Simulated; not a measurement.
Cs$_{7}$CrSn$_{8}$I$_{24}$: several calculations on one system

## 1. Relaxation

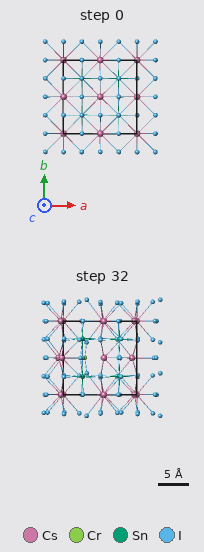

The structure of a defect cell of composition Cs$_{7}$CrSn$_{8}$I$_{24}$ (cell charge +2) before (top) and after (bottom) a relaxation, at one scale.

Style: ball-and-stick. Shown: the cell of the calculation (origin shifted), along the c axis.

Computed with an electronic-structure code, DFT, PBEsol, PAW, plane waves.

The input:
```yaml
crystal:
  lattice:
    - [12.314462, 0.000000, 0.000000]
    - [0.000000, 12.314462, 0.000000]
    - [0.000000, 0.000000, 12.314462]
  atoms:
    - { symbol: Cs, position: [0.999922, 0.000352, 0.002030] }
    - { symbol: Cs, position: [0.999130, 0.999425, 0.499327] }
    - { symbol: Cs, position: [0.001359, 0.500525, 0.000853] }
    - { symbol: Cs, position: [0.999072, 0.499731, 0.498769] }
    - { symbol: Cs, position: [0.500102, 0.999340, 0.000003] }
    - { symbol: Cs, position: [0.496843, 0.000188, 0.500004] }
    - { symbol: Cs, position: [0.498085, 0.500783, 0.999778] }
    - { symbol: Cr, position: [0.496689, 0.499543, 0.497927], spin: 1 }
    - { symbol: Sn, position: [0.251518, 0.250814, 0.251732] }
    - { symbol: Sn, position: [0.251704, 0.247783, 0.750943] }
    - { symbol: Sn, position: [0.251312, 0.750147, 0.252254] }
    - { symbol: Sn, position: [0.251659, 0.751873, 0.752580] }
    - { symbol: Sn, position: [0.749968, 0.248380, 0.249827] }
    - { symbol: Sn, position: [0.749160, 0.250729, 0.748959] }
    - { symbol: Sn, position: [0.749473, 0.748572, 0.249961] }
    - { symbol: Sn, position: [0.747391, 0.748669, 0.749387] }
    - { symbol: I, position: [0.248733, 0.250337, 0.001684] }
    - { symbol: I, position: [0.250284, 0.250220, 0.500378] }
    - { symbol: I, position: [0.248255, 0.750730, 0.001181] }
    - { symbol: I, position: [0.246961, 0.747469, 0.497859] }
    - { symbol: I, position: [0.751806, 0.250679, 0.003267] }
    - { symbol: I, position: [0.750336, 0.251806, 0.499792] }
    - { symbol: I, position: [0.753446, 0.749682, 0.003661] }
    - { symbol: I, position: [0.749579, 0.750507, 0.499996] }
    - { symbol: I, position: [0.000272, 0.248500, 0.248334] }
    - { symbol: I, position: [0.998911, 0.250259, 0.747971] }
    - { symbol: I, position: [0.998665, 0.749590, 0.252433] }
    - { symbol: I, position: [0.002345, 0.749060, 0.751551] }
    - { symbol: I, position: [0.499268, 0.250313, 0.249902] }
    - { symbol: I, position: [0.500646, 0.249830, 0.751460] }
    - { symbol: I, position: [0.500204, 0.749933, 0.248968] }
    - { symbol: I, position: [0.497834, 0.751350, 0.751235] }
    - { symbol: I, position: [0.251249, 0.998882, 0.249550] }
    - { symbol: I, position: [0.246871, 0.000348, 0.747293] }
    - { symbol: I, position: [0.249785, 0.500129, 0.251427] }
    - { symbol: I, position: [0.249019, 0.499872, 0.747472] }
    - { symbol: I, position: [0.751028, 0.000115, 0.248927] }
    - { symbol: I, position: [0.750881, 0.999634, 0.751277] }
    - { symbol: I, position: [0.752414, 0.498928, 0.250357] }
    - { symbol: I, position: [0.748077, 0.500652, 0.750155] }
  symmetry: { detect: false }
kpoints:
  mp_grid: { grid: [1, 1, 1], shift: [0.25, 0.25, 0.25] }
hamiltonian:
  xc: pbesol
total_charge: 2
magnetization:
  spin_polarized: true
  initial_magnetization: 1
  spin_locking: { lock_magnetization: hard }
scf:
  occupations: { method: fermi_dirac, width: 0.01 }
relax:
  f_tol: 0.03
  max_steps: 80
  escape_saddle: false
  adjacent_minimum: "off"
output:
  forces: true
  eigenvalues: true
  populations: true
  charged_corrections: { epsilon: 30 }
```

Launched with:
```bash
dft run in.yaml --threads 8 --pin off --max-ram 118750MiB --runs-dir r --events-out ev --progress --plain --backend cuda --devices 0, --max-vram 170GiB
```

### Summarise the run.

Over 32 geometry steps the energy falls by 4.602 eV per cell of the calculation. The largest force component goes from 0.18 to 0.021 eV/Å. The forces were under the threshold at step 24 (counted from 0), but the run went on from there. The atom that moves furthest is Cr8 (2.54 Å along −a). Largest moves by element: Cr 2.54 Å, I 0.94 Å, Cs 0.82 Å, Sn 0.18 Å. The cell stays as it was. Near-neighbour distances that change, for instance: Cr8–I36 4.330 → 2.604 Å, Cr8–I20 4.333 → 2.611 Å, Cr8–I18 4.317 → 2.605 Å, Cr8–I35 4.296 → 2.600 Å. New near contacts form, among them: Cr8–I18 (4.32 → 2.60 Å), Cr8–I20 (4.33 → 2.61 Å), Cr8–I35 (4.30 → 2.60 Å), Cr8–I36 (4.33 → 2.60 Å). Bond angles that change, for instance: Sn9–I18–Sn10 179.3° → 147.8°, Sn11–I20–Sn12 177.4° → 148.3°, Sn9–I35–Sn11 179.2° → 152.4°. The run took 61 s on 1 × NVIDIA GB200 with 8 threads of Arm Neoverse-V2, peak memory 2.6 GiB.

Limits of the set-up: the cell is charged, on a uniform background, and energies carry no finite-size correction.

## 2. Relaxation

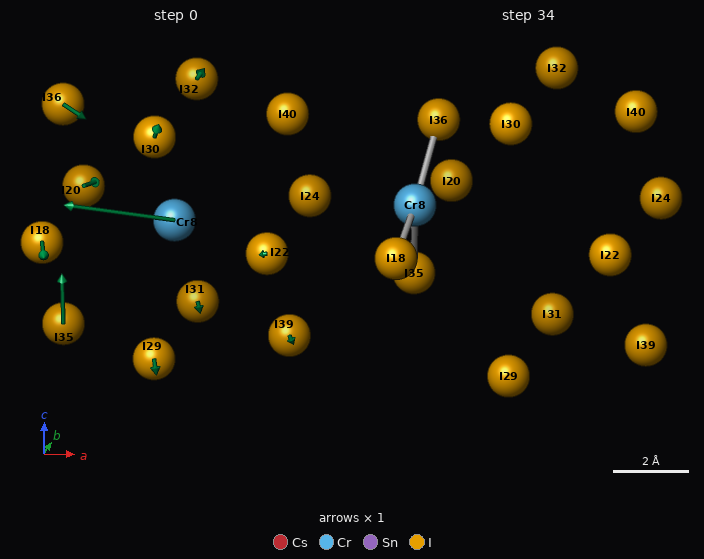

The structure of a defect cell of composition Cs7CrSn8I24 (cell charge −1) before (left) and after (right) a relaxation, at one scale. The green arrows give the displacements, at their true length.

Style: ball-and-stick. Shown: the atoms within 5.0 Å of the atom that moves most (axes of the cell of the calculation (origin shifted)), slightly off an axis.

Computed with DFT, PBEsol, PAW, plane waves. Set-up: plane-wave cutoff 420 eV; k-point mesh 1 × 1 × 1; mesh shifted by (0.25, 0.25, 0.25); collinear spin; atoms relaxed in a fixed cell; force threshold 0.03 eV/Å; at most 80 steps.

> Describe what moved and what it gained.

After 34 geometry steps the energy has fallen by 2.948 eV per cell of the calculation. Largest force component: 0.18 eV/Å at the start, 0.013 eV/Å at the end. Cr8 moves most: 3.32 Å along [−3 −2 1]. Largest moves by element: Cr 3.32 Å, I 1.49 Å, Cs 0.65 Å, Sn 0.24 Å. The cell stays as it was. Some distances before and after: Cr8–I18 4.317 → 2.635 Å, Cr8–I36 4.330 → 2.680 Å, Cr8–I35 4.296 → 2.792 Å. New near contacts form, among them: Cr8–I18 (4.32 → 2.64 Å), Cr8–I35 (4.30 → 2.79 Å), Cr8–I36 (4.33 → 2.68 Å). The run took 44 s on 1 × NVIDIA GB200 with 8 threads of Arm Neoverse-V2, peak memory 2.4 GiB.

Limits of the set-up: the cell is charged, on a uniform background, and energies carry no finite-size correction.

## 3. Defect

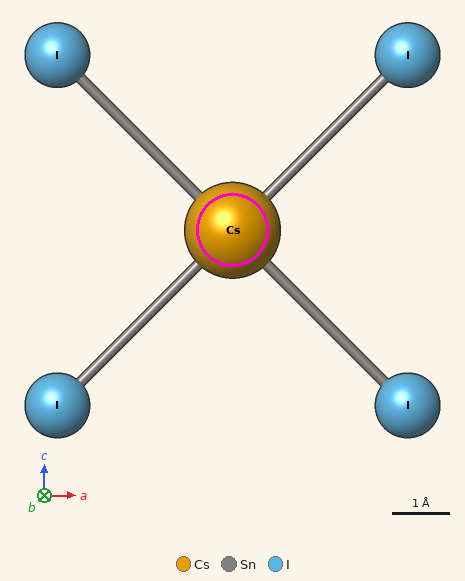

Perfect CsSnI$_{3}$. A ball-and-stick model of the atoms within 5.4 Å of one point, in a slice 4.2 Å thick across the line of sight, seen along the b axis.

Computed with DFT, PBEsol, PAW, plane waves. Set-up: plane-wave cutoff 420 eV; k-point mesh 1 × 1 × 1; mesh shifted by (0.25, 0.25, 0.25); collinear spin. Fermi-Dirac smearing of 0.01 eV. A uniform background neutralises the charged cell. The axes drawn are those of the host's conventional cell.

A caesium atom is replaced by chromium at the ringed place, in charge state +2. The supercell has 40 sites, and the atoms are relaxed at the host's cell.

Question: How do the neighbours respond?

Answer: The Cr atom ends with 4 I at 2.60 to 2.61 Å. Of the host's atoms, a caesium atom moves furthest from its site, by 0.90 Å. The Cr atom itself moves about 2.65 Å from where it was put, the exact value depending on how a shift of the host is counted. The cell's net moment is 1.00 μB.

The relaxed defect, seen from the same direction:

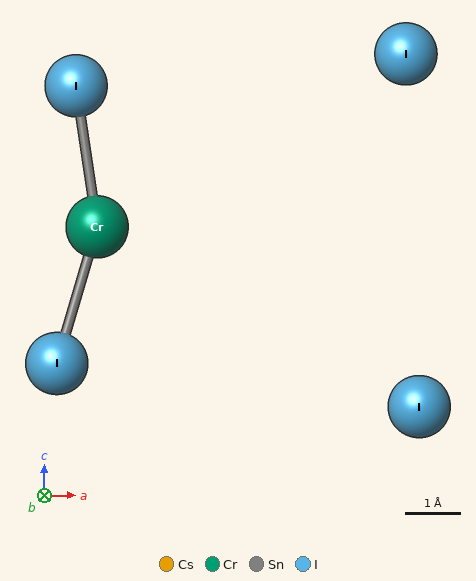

Limits of the set-up: the cell is charged, on a uniform background, and energies carry no finite-size correction.

## 4. Defect

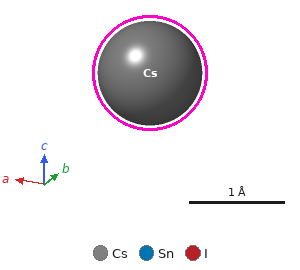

Perfect CsSnI3. A ball-and-stick model of the atoms within 3.3 Å of one point, seen from a free direction.

Level of theory: DFT, PBEsol, PAW, plane waves. Settings: plane-wave cutoff 420 eV; k-point mesh 1 × 1 × 1; mesh shifted by (0.25, 0.25, 0.25); collinear spin. Fermi-Dirac smearing of 0.01 eV. A uniform background neutralises the charged cell. The axes drawn are those of the host's conventional cell.

A caesium atom is replaced by chromium at the ringed place, in charge state −1. The supercell has 40 sites, and the atoms are relaxed at the host's cell.

Q: Predict the relaxed surroundings of the defect.

A: The Cr atom ends with 3 I at 2.64 to 2.79 Å, 1 Sn at 2.75 Å. Of the host's atoms, an iodine atom moves furthest from its site, by 1.58 Å. The Cr atom itself moves about 3.44 Å from where it was put, the exact value depending on how a shift of the host is counted. The cell's net moment is 4.00 μB.

The relaxed defect, seen from the same direction:

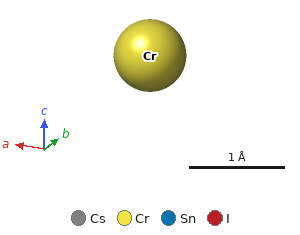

Limits of the set-up: the cell is charged, on a uniform background, and energies carry no finite-size correction.
